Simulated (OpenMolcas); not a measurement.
# PH3 (phosphine): CCSD(T)/3-21G

What is the vertical singlet–triplet gap of PH3 (phosphine) at CCSD(T)/3-21G? 

Program for the calculation: OpenMolcas 26.06.

2 further runs of the same task are left out: 2 set aside as unsound or not needed.

## (1) The molecule

PH3: 4 atoms, total charge 0, spin state singlet. As SMILES, `P`. The coordinates come from a PBE0-D4/def2-TZVP relaxation.

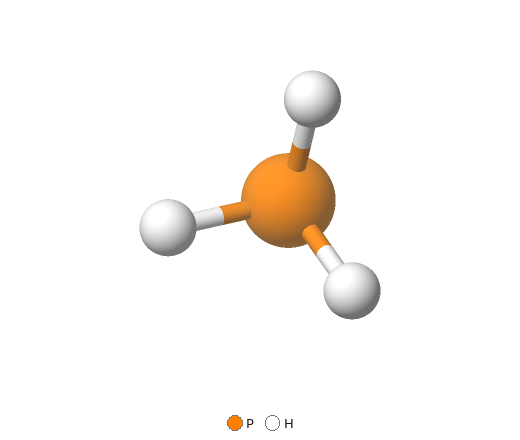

Viewed from a chosen angle; phosphorus orange, hydrogen white.

## (2) The energy at CCSD(T)/3-21G

Input file job.input:

```
&GATEWAY
  BasLib=$CurrDir
  Coord
  4
  angstrom
  P        0.346000      -0.326500      -0.332800
  H        0.630900      -0.034000       1.027000
  H       -1.005500      -0.663000      -0.057200
  H        0.028700       1.023500      -0.636900
  Basis=3-21G
  Group=NoSym

&SEWARD

&SCF
  PrOrbitals=0

&RASSCF
  FileOrb=$Project.ScfOrb
  Spin=1
  Nactel=0 0 0
  Inactive=9
  Ras2=0
  OutOrbitals=Canonical
  OrbListing=Nothing

&MOTRA
  JobIph
  Frozen=5

&CCSDT
  CCT
  Triples=2
  Iterations=50
  Extrapolation=5 4
```

The basis set 3-21G is read from a file made from the Basis Set Exchange's data (not shown).

Run with:

```sh
$ export MOLCAS_MEM=1860
$ pymolcas job.input > job.log
```

Output:

```text
--- Start Module: gateway ---
[...]
--- Stop Module: gateway /rc=_RC_ALL_IS_WELL_ ---
[...]
      Basis functions           19
[...]
       Convergence after   9 Iterations
[...]
::    Total SCF energy                               -340.7037596601
[...]
      Total spin, S                                     0.0000000000
[...]
      Number of active orbitals                  0
[...]
      Spin quantum number                      0.0
[...]
      Active orbitals                            0
[...]
      Number of CSFs                             1
[...]
      Number of root(s) required                 1
[...]
      Convergence after  4 iterations
[...]
      Natural orbitals and occupation numbers for root  1
      ************************************************************************************************************************
      *                                                    Final results                                                     *
      ************************************************************************************************************************
[...]
::    RASSCF root number  1 Total energy:   -340.70375966
[...]
      Total electronic charge=   18.000000
      Total            charge=   -0.000000
[...]
      Dipole Moment (debye):
      Origin of the operator (angstrom)=    0.3050   -0.2878   -0.2933
                   X= -6.9806E-01               Y=  6.5889E-01               Z=  6.7125E-01           Total=  1.1713E+00
      Quadrupole Moment (debye*angstrom):
[...]
--- Start Module: motra ---
[...]
      *** WARNING: Default frozen orbitals is overwritten by user input.
      *** Default values:   5
[...]
--- Stop Module: motra /rc=_RC_ALL_IS_WELL_ ---
--- Start Module: ccsdt ---
[...]
      Convergence after                     8  Iterations
      Total energy (diff) :    -340.79098184       0.00000008
[...]
 METHOD                       : CCSD+T(CCSD)+<T3(1)WT1> = CCSD(T)
[...]
       CCSD     =      -340.7909818410346
[...]
--- Stop Module: ccsdt /rc=_RC_ALL_IS_WELL_ ---
[...]
```

Run time: 2.1 s. Hardware: 1 thread of Arm Neoverse V1, shared host; peak memory 0.37 GiB.

## (3) The triplet at the same level

Input file job.inp:

```
&GATEWAY
 BasLib=$CurrDir
 Coord
 4
 angstrom
 P        0.346000      -0.326500      -0.332800
 H        0.630900      -0.034000       1.027000
 H       -1.005500      -0.663000      -0.057200
 H        0.028700       1.023500      -0.636900
 Basis=3-21G
 Group=NoSym

&SEWARD

&SCF
 UHF
 Spin=3
 PrOrbitals=0

&RASSCF
 FileOrb=$Project.UnaOrb
 Spin=3
 Nactel=2 0 0
 Inactive=8
 Ras2=2
 OutOrbitals=Canonical
 OrbListing=Nothing

&MOTRA
 JobIph
 Frozen=5

&CCSDT
 CCT
 Triples=3
 Iterations=50
 Extrapolation=5 4
```

The basis set 3-21G is read from a file made from the Basis Set Exchange's data (not shown).

Run with:

```sh
$ export MOLCAS_MEM=1860
$ pymolcas job.inp > job.log
```

Output:

```text
--- Start Module: gateway ---
[...]
--- Stop Module: gateway /rc=_RC_ALL_IS_WELL_ ---
[...]
      Basis functions           19
[...]
       Convergence after  35 Iterations
[...]
::    Total SCF energy                               -340.4730206546
[...]
      Total spin, S                                     1.0037964088
[...]
      Number of active orbitals                  2
[...]
      Spin quantum number                      1.0
[...]
      Active orbitals                            2
[...]
      Number of CSFs                             1
[...]
      Number of root(s) required                 1
[...]
      Convergence after 11 iterations
[...]
      printout of CI-coefficients larger than  0.05 for root  1
      energy=    -340.470203
      conf/sym  11     Coeff  Weight
             1  uu   1.00000 1.00000
      Natural orbitals and occupation numbers for root  1
      sym 1:   1.000000   1.000000
      ************************************************************************************************************************
      *                                                    Final results                                                     *
[...]
::    RASSCF root number  1 Total energy:   -340.47020345
[...]
      Total electronic charge=   18.000000
      Total            charge=   -0.000000
[...]
      Dipole Moment (debye):
      Origin of the operator (angstrom)=    0.3050   -0.2878   -0.2933
                   X= -1.1088E-01               Y= -2.0257E-01               Z= -7.8800E-01           Total=  8.2114E-01
      Quadrupole Moment (debye*angstrom):
[...]
--- Start Module: motra ---
[...]
      *** WARNING: Default frozen orbitals is overwritten by user input.
      *** Default values:   5
[...]
--- Stop Module: motra /rc=_RC_ALL_IS_WELL_ ---
--- Start Module: ccsdt ---
[...]
      Convergence after                    16  Iterations
      Total energy (diff) :    -340.54824408      -0.00000001
[...]
 METHOD                       : CCSD+T(CCSD)+<T3(1)WT1>+<T3(1)UT2> = CCSD(T)
[...]
       CCSD     =      -340.5482440768813
[...]
--- Stop Module: ccsdt /rc=_RC_ALL_IS_WELL_ ---
[...]
```

It took 3.3 s on 1 thread of Arm Neoverse V1, shared host; peak memory 0.37 GiB.

## (4) What came out

At CCSD(T)/3-21G, 5 core orbitals frozen:

| quantity | value |
| --- | --- |
| singlet: total energy | -340.79181 Eh |
| singlet: dipole moment (mean-field density) | 1.17 D |
| singlet: HOMO energy (Hartree–Fock orbitals) | -10.57 eV |
| singlet: LUMO energy (Hartree–Fock orbitals) | 4.84 eV |
| singlet: HOMO–LUMO gap (Hartree–Fock orbitals) | 15.41 eV |
| singlet: correlation energy (5 core orbitals frozen) | -88.0 mEh |
| singlet: (T) correction | -0.83 mEh |
| triplet: total energy | -340.54933 Eh |
| triplet: (T) correction | -1.08 mEh |
| vertical energy of the triplet above the singlet | 6.598 eV |

**Reading.** At this shape the triplet lies 6.60 eV (637 kJ/mol) above the singlet. The triples (singlet) make up 0.9 % of the correlation energy.
